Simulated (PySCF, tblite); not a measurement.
# SeF₂: changes of charge, part 2 of 2

tblite 0.8.0 and PySCF 2.14.0. Atoms count from 0. Earlier steps stand in the parts before.

## 9. Geometry optimisation at BP86-D3(BJ)/def2-SVP

This step treats SeF2+ (doublet), labelled `F[Se+]F` (the label fixes atoms and charge, not where charge and spin sit).

The job: settings as JSON, then the geometry in Å.

```
{"job": {"xc": "BP86", "basis": "def2-SVP", "d3": "d3bj", "grid": 1, "kind": "geom"}, "charge": 1, "multiplicity": 2}
Se     0.489229    -0.019082    -0.613525
F      0.742595     0.023127     1.047183
F     -1.185911    -0.014187    -0.483915
```

Log:

```text
step   0  E = -2600.65683549  max force = 0.019178
step   1  E = -2600.65836320  max force = 0.014991
step   2  E = -2600.65905298  max force = 0.000998
step   3  E = -2600.65906731  max force = 0.000164
optimisation converged
```

It took 6.6 s on 1 thread of Arm Neoverse V1, shared host.

Relaxation path:

| step | energy from step 0 (eV) | largest force component (eV/Å) |
| --- | --- | --- |
| 0 | 0.0000 | 0.9862 |
| 1 | -0.0416 | 0.7709 |
| 2 | -0.0603 | 0.0513 |
| 3 | -0.0607 | 0.0084 |

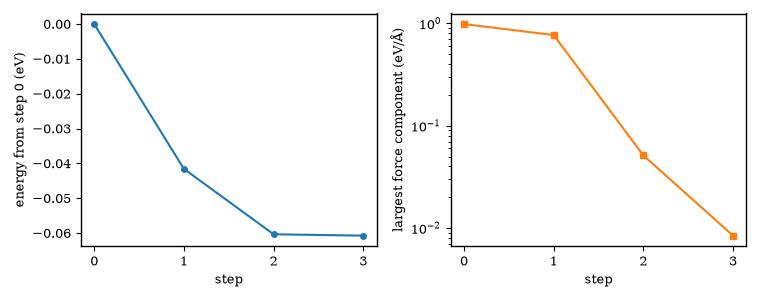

Energy and largest force along the relaxation.

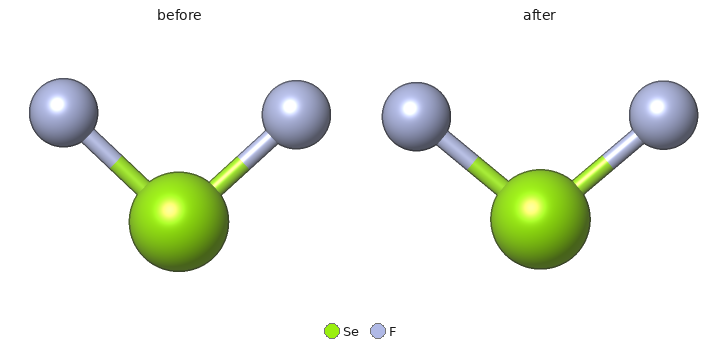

The geometry before (left) and after (right).

Distances of close pairs at the start and the end, largest changes first:

| bond | before (Å) | after (Å) | change (Å) |
| --- | --- | --- | --- |
| Se0–F2 | 1.680 | 1.705 | +0.025 |
| Se0–F1 | 1.680 | 1.705 | +0.025 |

The final coordinates are the input of the step that follows.

| at the end point | value |
| --- | --- |
| point group (found at 0.08 Å tolerance) | C2v |
| rotational constants (GHz, main isotopes) | 16.375, 7.785, 5.276 |
| ⟨S²⟩ | 0.751 |

## 10. Single point (SeF₂): r2SCAN-D3(BJ)/ma-def2-SVP

Geometry: BP86-D3(BJ)/def2-SVP, that of another charge or spin state.

The job: settings as JSON, then the geometry in Å.

```
{"job": {"kind": "sp", "xc": "r2SCAN", "basis": "ma-def2-SVP", "d3": "d3bj", "grid": 3}, "charge": 0, "multiplicity": 1}
Se     0.477441    -0.010507    -0.580772
F      0.795435     0.008157     1.094332
F     -1.227279    -0.008989    -0.561630
```

Log:

```text
coarse grid: 17936 points
cycle   1  E = -2600.5911215687  dE = -5.142e-01  |g| = 6.313e-01  |ddm| = 2.111e+00
cycle   2  E = -2600.2988130842  dE =  2.923e-01  |g| = 1.428e+00  |ddm| = 1.455e+00
cycle   3  E = -2600.6583348180  dE = -3.595e-01  |g| = 7.357e-02  |ddm| = 1.019e+00
cycle   4  E = -2600.6592574060  dE = -9.226e-04  |g| = 2.927e-02  |ddm| = 9.489e-02
cycle   5  E = -2600.6593896673  dE = -1.323e-04  |g| = 3.384e-03  |ddm| = 2.365e-02
cycle   6  E = -2600.6593918405  dE = -2.173e-06  |g| = 9.639e-04  |ddm| = 4.035e-03
final grid: 48952 points
cycle   7  E = -2600.6586470764  dE =  5.854e-07  |g| = 2.690e-03  |ddm| = 2.846e-03
cycle   8  E = -2600.6586422844  dE =  4.792e-06  |g| = 5.772e-03  |ddm| = 5.700e-03
cycle   9  E = -2600.6586481672  dE = -5.883e-06  |g| = 5.746e-04  |ddm| = 4.182e-03
cycle  10  E = -2600.6586482121  dE = -4.493e-08  |g| = 1.382e-04  |ddm| = 4.472e-04
cycle  11  E = -2600.6586482158  dE = -3.699e-09  |g| = 1.110e-05  |ddm| = 1.020e-04
converged SCF energy = -2600.6586482158
```

It took 2.8 s on 1 thread of Arm Neoverse V1, shared host.

## 11. Single point (SeF2+ (doublet), F[Se+]F): r2SCAN-D3(BJ)/ma-def2-SVP

Geometry: BP86-D3(BJ)/def2-SVP.

The job: settings as JSON, then the geometry in Å.

```
{"job": {"kind": "sp", "xc": "r2SCAN", "basis": "ma-def2-SVP", "d3": "d3bj", "grid": 3}, "charge": 1, "multiplicity": 2}
Se     0.477441    -0.010507    -0.580772
F      0.795435     0.008157     1.094332
F     -1.227279    -0.008989    -0.561630
```

Log:

```text
final grid: 48952 points
cycle   1  E = -2600.2821505952  dE = -1.561e-02  |g| = 1.906e-01  |ddm| = 6.830e-01
cycle   2  E = -2600.2642771464  dE =  1.787e-02  |g| = 3.036e-01  |ddm| = 5.231e-01
cycle   3  E = -2600.2925187372  dE = -2.824e-02  |g| = 9.343e-02  |ddm| = 2.856e-01
cycle   4  E = -2600.2952486478  dE = -2.730e-03  |g| = 1.661e-02  |ddm| = 6.597e-02
cycle   5  E = -2600.2953768284  dE = -1.282e-04  |g| = 9.311e-04  |ddm| = 1.670e-02
cycle   6  E = -2600.2953773855  dE = -5.571e-07  |g| = 5.540e-04  |ddm| = 1.659e-03
cycle   7  E = -2600.2953772930  dE =  9.248e-08  |g| = 7.771e-04  |ddm| = 9.471e-04
cycle   8  E = -2600.2953775292  dE = -2.362e-07  |g| = 7.297e-05  |ddm| = 5.795e-04
cycle   9  E = -2600.2953775319  dE = -2.698e-09  |g| = 9.327e-06  |ddm| = 1.038e-04
converged SCF energy = -2600.2953775319
```

Wall time 4.1 s (1 thread of Arm Neoverse V1, shared host).

## 12. Single point (SeF₂): r2SCAN-D3(BJ)/ma-def2-SVP in N,N-dimethylformamide

Geometry: BP86-D3(BJ)/def2-SVP.

The job: settings as JSON, then the geometry in Å.

```
{"job": {"kind": "sp", "xc": "r2SCAN", "basis": "ma-def2-SVP", "d3": "d3bj", "grid": 3, "solvent": "N,N-dimethylformamide"}, "charge": 0, "multiplicity": 1}
Se     0.484033    -0.013023    -0.610111
F      0.826738     0.015930     1.129918
F     -1.287820    -0.007974    -0.544958
```

Log:

```text
final grid: 48952 points
cycle   1  E = -2600.6677318450  dE = -4.817e-05  |g| = 5.430e-02  |ddm| = 1.411e-01
cycle   2  E = -2600.6654504993  dE =  2.281e-03  |g| = 1.257e-01  |ddm| = 1.399e-01
cycle   3  E = -2600.6683857407  dE = -2.935e-03  |g| = 4.942e-03  |ddm| = 8.400e-02
cycle   4  E = -2600.6683946480  dE = -8.907e-06  |g| = 3.878e-04  |ddm| = 8.614e-03
cycle   5  E = -2600.6683946787  dE = -3.072e-08  |g| = 1.421e-04  |ddm| = 5.441e-04
cycle   6  E = -2600.6683946783  dE =  4.547e-10  |g| = 1.605e-04  |ddm| = 2.181e-04
cycle   7  E = -2600.6683946829  dE = -4.647e-09  |g| = 1.147e-05  |ddm| = 1.086e-04
converged SCF energy = -2600.6683946829
```

Wall time 1.6 s (1 thread of Arm Neoverse V1, shared host).

## 13. Single point (SeF2+ (doublet), F[Se+]F): r2SCAN-D3(BJ)/ma-def2-SVP in N,N-dimethylformamide

Geometry: BP86-D3(BJ)/def2-SVP.

The job: settings as JSON, then the geometry in Å.

```
{"job": {"kind": "sp", "xc": "r2SCAN", "basis": "ma-def2-SVP", "d3": "d3bj", "grid": 3, "solvent": "N,N-dimethylformamide"}, "charge": 1, "multiplicity": 2}
Se     0.477441    -0.010507    -0.580772
F      0.795435     0.008157     1.094332
F     -1.227279    -0.008989    -0.561630
```

Log:

```text
final grid: 48952 points
cycle   1  E = -2600.4068645968  dE =  5.606e-04  |g| = 6.936e-02  |ddm| = 1.319e-01
cycle   2  E = -2600.3977529470  dE =  9.112e-03  |g| = 1.737e-01  |ddm| = 1.811e-01
cycle   3  E = -2600.4088247958  dE = -1.107e-02  |g| = 4.275e-03  |ddm| = 1.160e-01
cycle   4  E = -2600.4088352909  dE = -1.050e-05  |g| = 5.424e-04  |ddm| = 6.634e-03
cycle   5  E = -2600.4088353967  dE = -1.057e-07  |g| = 3.719e-04  |ddm| = 8.931e-04
cycle   6  E = -2600.4088354217  dE = -2.503e-08  |g| = 2.708e-04  |ddm| = 3.897e-04
cycle   7  E = -2600.4088354489  dE = -2.717e-08  |g| = 4.663e-05  |ddm| = 2.050e-04
cycle   8  E = -2600.4088354501  dE = -1.168e-09  |g| = 6.854e-06  |ddm| = 6.624e-05
converged SCF energy = -2600.4088354501
```

It took 3.1 s on 1 thread of Arm Neoverse V1, shared host.

## 14. Single point (SeF2): r2SCAN-D3(BJ)/ma-def2-SVP in tetrahydrofuran

Geometry: BP86-D3(BJ)/def2-SVP.

The job: settings as JSON, then the geometry in Å.

```
{"job": {"kind": "sp", "xc": "r2SCAN", "basis": "ma-def2-SVP", "d3": "d3bj", "grid": 3, "solvent": "tetrahydrofuran"}, "charge": 0, "multiplicity": 1}
Se     0.484033    -0.013023    -0.610111
F      0.826738     0.015930     1.129918
F     -1.287820    -0.007974    -0.544958
```

Log:

```text
final grid: 48952 points
cycle   1  E = -2600.6669161597  dE =  6.377e-06  |g| = 4.725e-02  |ddm| = 1.201e-01
cycle   2  E = -2600.6651258565  dE =  1.790e-03  |g| = 1.106e-01  |ddm| = 1.236e-01
cycle   3  E = -2600.6674177988  dE = -2.292e-03  |g| = 4.566e-03  |ddm| = 7.436e-02
cycle   4  E = -2600.6674253803  dE = -7.581e-06  |g| = 3.561e-04  |ddm| = 7.716e-03
cycle   5  E = -2600.6674254053  dE = -2.505e-08  |g| = 1.215e-04  |ddm| = 4.810e-04
cycle   6  E = -2600.6674254049  dE =  3.829e-10  |g| = 1.362e-04  |ddm| = 1.843e-04
cycle   7  E = -2600.6674254083  dE = -3.361e-09  |g| = 1.279e-05  |ddm| = 9.427e-05
converged SCF energy = -2600.6674254083
```

Run time: 1.6 s. Hardware: 1 thread of Arm Neoverse V1, shared host.

## 15. Single point (SeF₂+ (doublet), F[Se+]F): r2SCAN-D3(BJ)/ma-def2-SVP in tetrahydrofuran

Geometry: BP86-D3(BJ)/def2-SVP.

The job: settings as JSON, then the geometry in Å.

```
{"job": {"kind": "sp", "xc": "r2SCAN", "basis": "ma-def2-SVP", "d3": "d3bj", "grid": 3, "solvent": "tetrahydrofuran"}, "charge": 1, "multiplicity": 2}
Se     0.477441    -0.010507    -0.580772
F      0.795435     0.008157     1.094332
F     -1.227279    -0.008989    -0.561630
```

Log:

```text
final grid: 48952 points
cycle   1  E = -2600.3941868211  dE =  5.030e-04  |g| = 6.045e-02  |ddm| = 1.131e-01
cycle   2  E = -2600.3869991036  dE =  7.188e-03  |g| = 1.534e-01  |ddm| = 1.599e-01
cycle   3  E = -2600.3956900421  dE = -8.691e-03  |g| = 4.008e-03  |ddm| = 1.027e-01
cycle   4  E = -2600.3956992580  dE = -9.216e-06  |g| = 4.222e-04  |ddm| = 6.028e-03
cycle   5  E = -2600.3956993220  dE = -6.398e-08  |g| = 2.992e-04  |ddm| = 6.962e-04
cycle   6  E = -2600.3956993366  dE = -1.461e-08  |g| = 2.277e-04  |ddm| = 3.222e-04
cycle   7  E = -2600.3956993559  dE = -1.929e-08  |g| = 3.899e-05  |ddm| = 1.727e-04
cycle   8  E = -2600.3956993567  dE = -8.272e-10  |g| = 5.203e-06  |ddm| = 5.518e-05
converged SCF energy = -2600.3956993567
```

Run time: 3.1 s. Hardware: 1 thread of Arm Neoverse V1, shared host.

## 16. Changes of charge: r2SCAN-D3(BJ)/ma-def2-SVP

This step combines the energies above: geometries from BP86-D3(BJ)/def2-SVP, zero-point and thermal terms from GFN2-xTB.

The job: settings as JSON, then the geometry in Å.

```
{"job": {"kind": "rx", "dirs": [1], "deep": 3, "geom": {"xc": "BP86", "basis": "def2-SVP", "d3": "d3bj", "grid": 1}, "level": {"xc": "r2SCAN", "basis": "ma-def2-SVP", "d3": "d3bj", "grid": 3, "solvents": ["N,N-dimethylformamide", "tetrahydrofuran"]}}, "charge": 0, "multiplicity": 1}
Se     0.484033    -0.013023    -0.610111
F      0.826738     0.015930     1.129918
F     -1.287820    -0.007974    -0.544958
```

Output (the driver's rows laid out field by field):

```text
ionisation and electron attachment, r2SCAN-D3(BJ)/ma-def2-SVP // BP86-D3(BJ)/def2-SVP

row 1
  change                  oxidation
  charge                  1
  multiplicity            2
  vertical_ev             10.1907
  vertical_s2             0.753
  formula                 F2Se
  smiles                  F[Se+]F
  kept                    yes
  pieces                  1
  point_group             C2v
  adiabatic_electronic_ev 9.9966
  adiabatic_ev            10.006
  free_energy_ev          9.9954
  s2                      0.754
  bonds_moved             0 1 1.774 1.705; 0 2 1.773 1.705
  spin_on                 0 Se 0.804; 2 F 0.098; 1 F 0.098
  charge_moved            0 Se 0.732; 1 F 0.134; 2 F 0.134
  vertical_back_ev        9.8851
  relaxation_parent_ev    0.1115
  relaxation_ion_ev       0.1941
  reorganisation_ev       0.3056
  solution                solvent N,N-dimethylformamide, absolute_potential_v 7.0618, solvation_parent_kj -14.83, solvation_ion_kj -297.88; solvent tetrahydrofuran, absolute_potential_v 7.3928, solvation_parent_kj -12.29, solvation_ion_kj -263.39
```

It took 36 s on 1 thread of Arm Neoverse V1, shared host.

Energy taken up on oxidation, or given off on reduction (eV; adiabatic with zero-point energy):

| change | product | vertical | adiabatic | free energy | reorganisation | ⟨S²⟩ |
| --- | --- | --- | --- | --- | --- | --- |
| oxidation (multiplicity 2) | F[Se+]F | 10.19 | 10.01 | 10.00 | 0.31 | 0.75 |

On oxidation to multiplicity 2 charge changes most on Se0 (+0.73 e), F1 (+0.13 e), F2 (+0.13 e); the spin sits on Se0 (0.80), F2 (0.10), F1 (0.10); the bond Se0–F1 goes from 1.774 to 1.705 Å; the absolute potential is 7.06 V in N,N-dimethylformamide, 7.39 V in tetrahydrofuran.

## 17. Summary of results

This closing draws on all 2 parts.

```
                                     quantity                                  value
    strongest single infrared mode (GFN2-xTB)                   486 cm⁻¹, 144 km/mol
                 zero-point energy (GFN2-xTB)                           1.7 kcal/mol
                                  point group                                    C2v
         rotational constants (main isotopes)                  14.80, 7.31, 4.89 GHz
ionisation energy (r2SCAN-D3(BJ)/ma-def2-SVP)  vertical 10.19 eV, adiabatic 10.01 eV
```

No mode is imaginary among the 3: a minimum at this level. The strongest single mode, at 486 cm⁻¹, moves mainly F1 and F2. Unscaled tight-binding wavenumbers are off by several per cent, some by more. Its intensities can rank the bands wrongly. Over 3 steps the energy fell by 0.028 eV; of the close pairs, Se0–F2 changed most, 1.793 to 1.773 Å (BP86/def2-SVP). Steps that list no spin-orbit terms leave them out, which matters at and beside the heavy atoms. At r2SCAN-D3(BJ)/ma-def2-SVP, relaxation with the zero-point term after oxidation moves the energy taken up from 10.19 eV (vertical) to 10.01 eV (adiabatic, with zero-point energy).
